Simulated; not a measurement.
Run report: HfTe2, single-point calculation

- system: HfTe2 (slab, 3 atoms in the cell)
- method: DFT PBE+D3(BJ), scalar-relativistic, plane waves, PAW, PAW set soft_1, no spin polarisation

Figures and captions count atoms from 1; the log counts them from 0 in places.

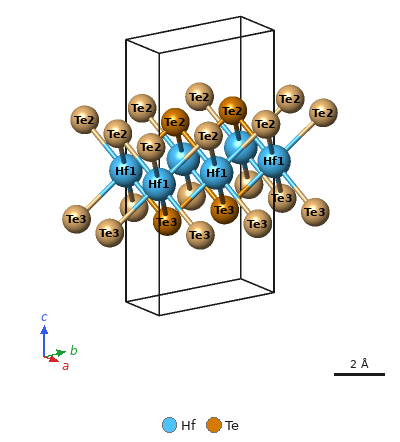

**Figure 1.** The structure (ball-and-stick view of the 1 × 2 repeat of the cell, with the vacuum cut short, seen slightly off an axis; neighbours outside the cell are drawn fainter; atoms are numbered from 1 in the order of the input). An atom can appear more than once, as a periodic image. Near neighbours in the periodic cell (some may lie outside the picture): Hf has 6 Te at 2.83 Å; Te has 3 Hf at 2.83 Å.

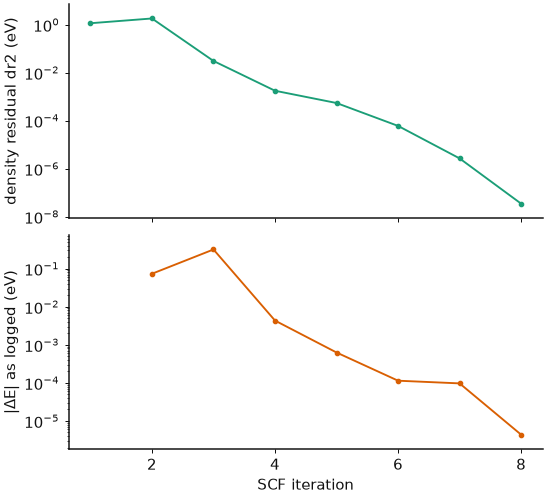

**Figure 2.** Convergence of the self-consistent field: density residual dr2 and size of the energy change against the SCF iteration. The residual falls almost steadily, with no more than small rises.

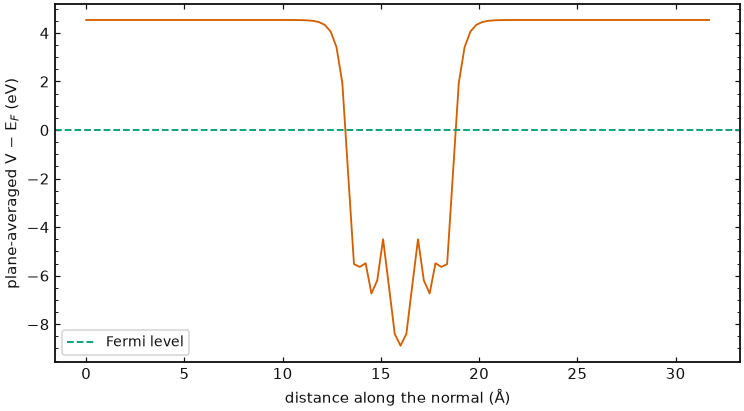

**Figure 3.** Plane average of the electrostatic potential energy of an electron across the cell, from the Fermi level. The vacuum level lies 4.54 eV above the Fermi level.

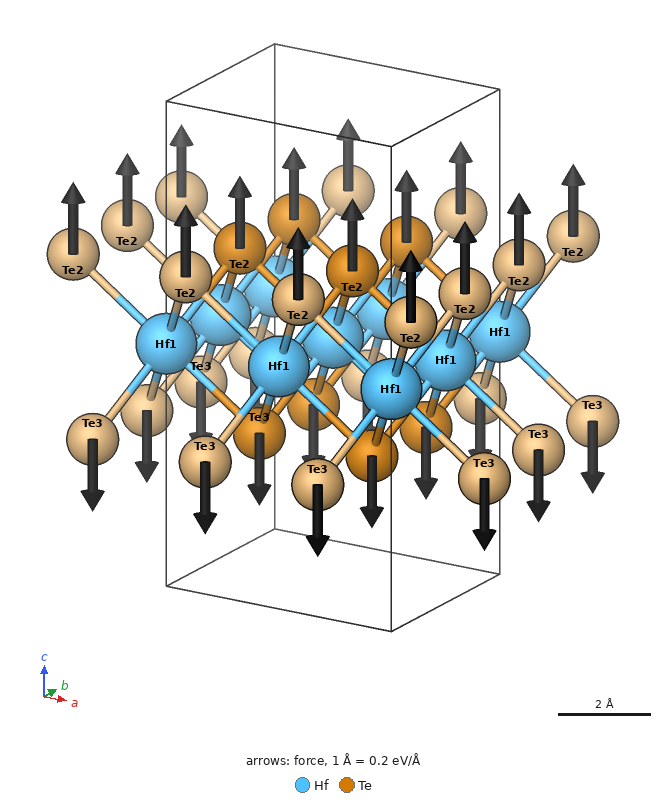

**Figure 4.** Forces on the atoms as black arrows (ball-and-stick view of the 2 × 2 repeat of the cell, with the vacuum cut short, seen slightly off an axis; neighbours outside the cell are drawn fainter; atoms are numbered from 1 in the order of the input). The largest act on Te2, Te3 (0.32 eV/Å). The geometry is not a stationary point of this energy.

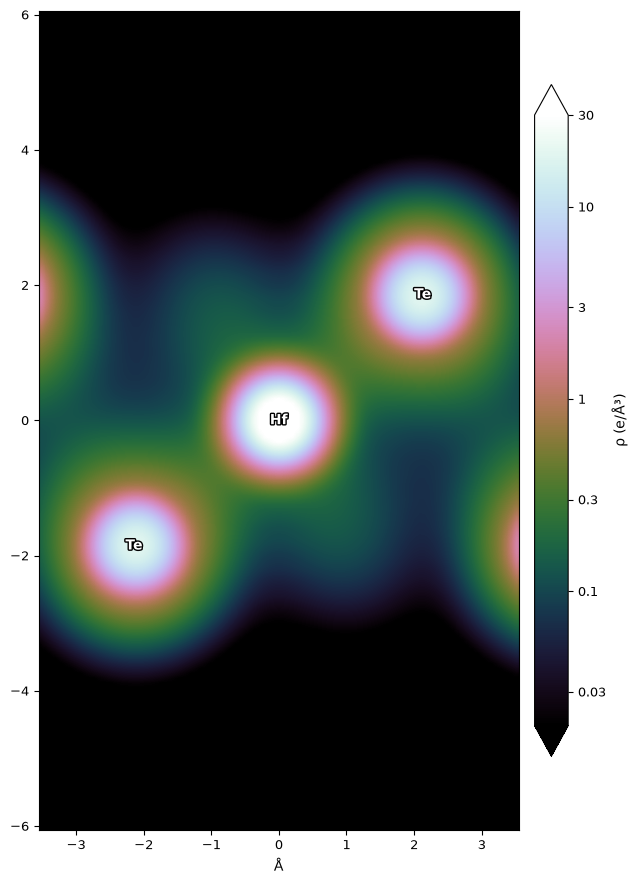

**Figure 5.** Valence charge density (pseudo) on the (110) plane of the calculation cell, a cut from vacuum to vacuum. The section cuts through Hf and Te sites. Hf–Te (2.83 Å): ρ is about 0.38 e/Å³ halfway. The density dies away to nearly zero in the vacuum. The fields are those of the smooth PAW valence density.

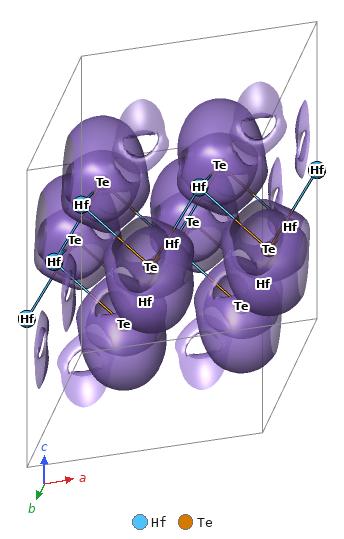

**Figure 6.** Isosurface of the ELF at 0.6 (purple), seen at an oblique angle. Only the valence region is drawn (cores and ρ < 0.01 e/Å³ removed). Sticks mark near contacts. Along the contacts the grid gives the following. Hf–Te (2.83 Å): the ELF is about 0.55 at the midpoint; a polar contact without a shared pair, in a metal.

The input that produced these results follows, with the program's output.

### The input
```yaml
crystal:
  lattice:
    - [3.697, 0.0, 0.0]
    - [-1.8485, 3.2016959178, 0.0]
    - [0.0, 0.0, 32.0]
  atoms:
    - { symbol: Hf, position: [0.0, 0.0, 0.5] }
    - { symbol: Te, position: [0.3333333333, 0.6666666667, 0.55803125] }
    - { symbol: Te, position: [0.6666666667, 0.3333333333, 0.44196875] }
  periodic: [true, true, false]
basis:
  ecutwfc: 420
kpoints:
  mp_grid: { grid: [12, 12, 1] }
hamiltonian:
  xc: pbe
  pseudopotentials: { kind: paw, paw: { folder: soft_1 } }
  dispersion: d3bj
scf:
  occupations: { method: gaussian, width: 0.1 }
output:
  forces: true
  stress: true
  eigenvalues: true
  write_density: true
  write_potential: true
  elf: true
  volumetric_format: npy
```

Launch command:
```bash
dft run input.yaml --threads 1 --pin off --max-ram 3072MiB --backend cpu --events-out ev --progress --plain --runs-dir out
```

### What the program printed
```
Engine: dft, aarch64-unknown-linux-gnu
Pseudopotentials: kind: paw
Pseudopotential: Hf, paw, valence charge 26, recommended cutoff 420 eV (normal), [file]
Pseudopotential: Te, paw, valence charge 16, recommended cutoff 420 eV (normal), [file]
Functional definition: PBE
  parameter kappa = 0.804
  parameter beta = 0.06672455060314922
  exchange = pbe_x(kappa = kappa, mu = beta*pi^2/3)
  correlation = pbe_c(beta = beta)
Crystal: 3 atoms, lattice volume = 378.773 Å³
Basis set: ecut = 420 eV, 7427 PW (Γ), exchange–correlation on 50×50×432 points (8 copies of the dense FFT grid, shifted against one another)
Bands: 35, of which v1, the nominal top of the filled ones, is band 29 counted from 1 (28 counted from 0)
Symmetry: 12 space group operations
Space group: P-3m1 (ITA 164), of the structure as read, at distance tolerance 7.2e-5 Å
k-points: 19 of 144
Non-local potential: Hf, projectors of the file, l = 0: 3, l = 1: 2, l = 2: 2, l = 3: 3
Non-local potential: Te, projectors of the file, l = 0: 2, l = 1: 2, l = 2: 2, l = 3: 1
PAW form: soft (Blöchl's): semilocal exchange-correlation on the pseudo side does not see the compensation charge
PAW one-centre angular grid: Hf, 590 points (default); XC on 64 Gauss nodes
PAW one-centre angular grid: Te, 590 points (default); XC on 64 Gauss nodes
Initial density: superposition of atomic densities (neutral atoms: chi_scale 0, normalization atom)
Initial wavefunctions: pseudopotential atomic-orbital guess
Functional: x = pbe(κ = 0.804, μ = 0.2195149727645171), c = pbe(β = 0.06672455060314922)
iter 1 solved again at ethr=1.86e-3 eV; its pass at ethr=3.10e-3 eV (dr2=1.08e0 eV) is discarded
SCF iter   1: F=—  HF=-29685.756024 eV  |F-HF|=—  |Δ(HF+E_count)|=         —  Δρ=1.23e-2  dr2=1.14e0  ethr=1.86e-3  ⟨swp⟩=1.2  Hψ=5046  notcnv=0
preconditioner: auto → LDOS  [metal: Δε(μ)=0.011 eV  Ē_g=11.306 eV  σ=0.100 eV  W_gap=0.06  n_scr=38 (ndim 8)  ℏωp=10.5 eV  f_vac=0.754  D(μ)=1.37/eV (n_scr^D=8)  β→1.0]
SCF iter   2: F=—  HF=-29685.829328 eV  |F-HF|=—  |Δ(HF+E_count)|=   7.33e-2  Δρ=9.64e-3  dr2=1.80e0  ethr=1.86e-3  ⟨swp⟩=4.8  Hψ=2111  notcnv=0  defer=19
SCF iter   3: F=—  HF=-29685.511199 eV  |F-HF|=—  |Δ(HF+E_count)|=   3.18e-1  Δρ=2.39e-3  dr2=3.05e-2  ethr=1.86e-3  ⟨swp⟩=4.4  Hψ=1701  notcnv=0  defer=28
SCF iter   4: F=—  HF=-29685.506878 eV  |F-HF|=—  |Δ(HF+E_count)|=   4.32e-3  Δρ=7.25e-4  dr2=1.75e-3  ethr=5.26e-5  ⟨swp⟩=3.3  Hψ=1487  notcnv=0  defer=27
SCF iter   5: F=—  HF=-29685.506251 eV  |F-HF|=—  |Δ(HF+E_count)|=   6.27e-4  Δρ=2.97e-4  dr2=5.39e-4  ethr=3.02e-6  ⟨swp⟩=3.1  Hψ=1479  notcnv=0  defer=27
SCF iter   6: F=—  HF=-29685.506137 eV  |F-HF|=—  |Δ(HF+E_count)|=   1.14e-4  Δρ=1.06e-4  dr2=5.99e-5  ethr=9.30e-7  ⟨swp⟩=2.8  Hψ=1232  notcnv=0  defer=27
SCF iter   7: F=—  HF=-29685.506234 eV  |F-HF|=—  |Δ(HF+E_count)|=   9.69e-5  Δρ=2.40e-5  dr2=2.65e-6  ethr=1.03e-7  ⟨swp⟩=2.8  Hψ=1407  notcnv=0  defer=27
SCF iter   8: F=-29685.506239 eV  HF=-29685.506239 eV  |F-HF|=4.61e-8  |Δ(HF+E_count)|=   4.36e-6  Δρ=3.14e-6  dr2=3.44e-8  ethr=1.72e-10  ⟨swp⟩=27.4  Hψ=8359  notcnv=0
SCF 1 converged in 8 iterations: F = -29685.506239 eV  dr2 = 3.44e-8
  greatest PAW one-centre occupation: 0.998 electrons in one spin orbital (limit 2), on the Hf atom at site 0 (counted from 0), in its partial waves of l = 0
WARN: The input density's exchange-correlation potential varies sharply where the density is thin. Do not read a vacuum level from v_tot or v_xc, or from such a field of the output density. On a cell that repeats whose density bears no net charge and no dipole along the vacuum's axis use v_es (v_loc + v_h of the components); under efield.dipole_correction with no amplitude use v_es + v_field, which holds any external_charges[].barrier, or the levels of the report's work_function block, which leave it out; under a non-zero efield.amplitude the vacuum is tilted and has no level; on a cell that repeats and bears such a dipole with no correction it is tilted too, and efield.dipole_correction with no amplitude gives each side of its ramp a level where efield: is served; in a cell that repeats whose density bears a net charge (total_charge, or a fill off its count) it is curved and has none; of a slab under crystal.periodic whose density bears no net charge use v_es, which has a level on each side, short of where the two are joined; of another it falls or rises all the way out and has none; of a slab beside external_charges read slab_vacuum_level instead, which it has where they leave it neutral. The grid or the basis barely resolves most such structure, and the values can differ between equally converged runs; as a rule a tighter scf.convergence.dr2_threshold does not remove it. Where the density itself ripples (under the LDA too) a higher basis.ecutwfc lessens it. The files hold the spikes' plane waves up to the density's cutoff. Files: v_tot and the like, and their columns of v_z.tsv (output.write_potential); v_xc and the like, and their columns of v_comp_z.tsv (output.write_potential_components); where files of the output density stand in their place, no point of their own thin density is over the threshold below, and this is of outcome.potential() and, of a run that writes arrays (npy), the arrays of these names. Measured: with its Gaussian average of σ = 0.25 Å subtracted twice, the exchange-correlation potential is over 0.1 eV at 180 of the grid points where the equally averaged density (valence and model cores) is under 1e-3 e/Å³, and 0.160 eV at the most among them, at an averaged density of 1.3e-7 e/Å³. See output.write_potential in the manual, Limitations
SCF converged after 8 iterations
Free energy (F): -29685.506239 eV
Harris-Foulkes:  -29685.506239 eV  (|F-HF|=4.61e-8)
Internal energy: -29685.499174 eV  (E = F + TS)
E sigma→0 (E₀):  -29685.502706 eV
Entropy (-TS):   -0.007065 eV (-2.355 meV/atom)
Fermi energy:    -4.535450 eV
--- Per-component energies (eV) ---
  E_band       = -1551.549320
  E_kinetic    = 755.302531
  E_local      = -172549.059122  (includes V_loc(G=0)·N_el)
  E_nonlocal   = 193.259464
  E_hartree    = 85681.759413
  E_xc         = -511.903798
  E_vxc        = -459.403863  (∫ρ·V_xc dr)
  E_paw        = -17042.322804  (= ΣΔE_a)
  E_vpaw       = -855.202182  (= ΣTr[D̂ρ^β])
  E_aug_tail   = 0.000280  (compensation charges beyond the density's cutoff)
  E_ewald      = 73788.470740
  E_disp       = -1.005879  (pairwise vdW)
  E_smearing   = -0.007065  (= −TS)
  E_closure    = 0.000000  (closes the sum)
  Σ components = -29685.506239   (vs F -29685.506239, Δ=0.00e0)
--- Forces (eV/Å), atoms counted from 1 ---
  atom   1  Hf     0.00000000     0.00000000     0.00000000
  atom   2  Te     0.00000000    -0.00000000     0.32057971
  atom   3  Te    -0.00000000     0.00000000    -0.32057971
  max |Σ_I F_I| component: 5.55e-17 eV/Å
--- 2D stress c σ (N/m, compression-positive) ---
        4.361530       0.000000       0.000000
        0.000000       4.361530       0.000000
        0.000000       0.000000       0.000000
  P = ½ c Tr σ = 4.3615 N/m
--- Band table (eV; the first three rows and the last of 19) ---
  k-point 0: bands = ["-66.9208", "-41.0008", "-41.0008", "-40.9977", "-40.9977", "-40.9707", "-40.9707", "-40.9707", "-40.9707", "-40.9585", "-40.9575", "-35.5748", "-35.5235", "-35.5235", "-17.0079", "-16.9029", "-16.8654", "-16.8554", "-16.8480", "-16.8480", "-16.8414", "-16.8414", "-15.9971", "-9.6001", "-6.5168", "-6.0247", "-6.0247", "-3.9060", "-3.4387", "-3.4387", "-3.2305", "-3.2305", "-0.6013 (-0.6028°)", "-0.3879", "0.0400"]
  k-point 1: bands = ["-66.9205", "-41.0006", "-41.0000", "-40.9980", "-40.9970", "-40.9714", "-40.9711", "-40.9706", "-40.9703", "-40.9581", "-40.9571", "-35.5719", "-35.5338", "-35.5258", "-16.9375", "-16.8996", "-16.8643", "-16.8567", "-16.8474", "-16.8438", "-16.8416", "-16.8251", "-15.9541", "-9.4887", "-6.8407", "-6.0016", "-5.8758", "-4.5252", "-4.0111", "-3.7660", "-2.8860", "-2.6843", "-0.5656 (-0.5661°)", "-0.4085", "-0.1624"]
  k-point 2: bands = ["-66.9196", "-41.0001", "-40.9989", "-40.9981", "-40.9951", "-40.9725", "-40.9714", "-40.9710", "-40.9700", "-40.9570", "-40.9560", "-35.5650", "-35.5607", "-35.5319", "-16.8921", "-16.8805", "-16.8609", "-16.8600", "-16.8457", "-16.8449", "-16.8420", "-16.6181", "-15.8293", "-9.1710", "-7.3840", "-6.0110", "-5.9753", "-5.7002", "-4.5705", "-3.8950", "-2.7394", "-2.2040", "-1.0338 (-1.0338°)", "-0.1255", "-0.0388"]
  k-point 18: bands = ["-66.9155", "-40.9994", "-40.9930", "-40.9930", "-40.9922", "-40.9737", "-40.9737", "-40.9721", "-40.9713", "-40.9515", "-40.9515", "-35.6275", "-35.6275", "-35.5253", "-16.8759", "-16.8665", "-16.8611", "-16.8611", "-16.8470", "-16.8470", "-16.8413", "-14.9390", "-14.9390", "-8.9691", "-8.5023", "-8.5023", "-7.4143", "-6.8942", "-6.8942", "-2.4606", "-2.4606", "-2.1960", "-0.1492", "-0.1492", "0.1424"]
  ° read free of the cell's end (the report's vacuum.weakly_bound_levels)
```

### Results in brief

| quantity | value |
| --- | --- |
| outcome | converged |
| electrons treated | 58 |
| free energy | −29685.5062 eV |
| work function, top face | 4.54 eV |
| work function, bottom face | 4.54 eV |
| Fermi energy | −4.535 eV |
| gap on the k-point mesh | none (metallic) |
| work function (upper face) | 4.54 eV |
| largest force (length of the vector) | 0.321 eV/Å |
| hardware | 1 thread of Arm Neoverse V2, 24 GiB of memory available, shared host |
| wall time | 24 s |
| peak memory | 0.6 GiB |

The program warns: the exchange-correlation potential is rough where the density is thin. Spin–orbit coupling is left out, which matters for Hf.
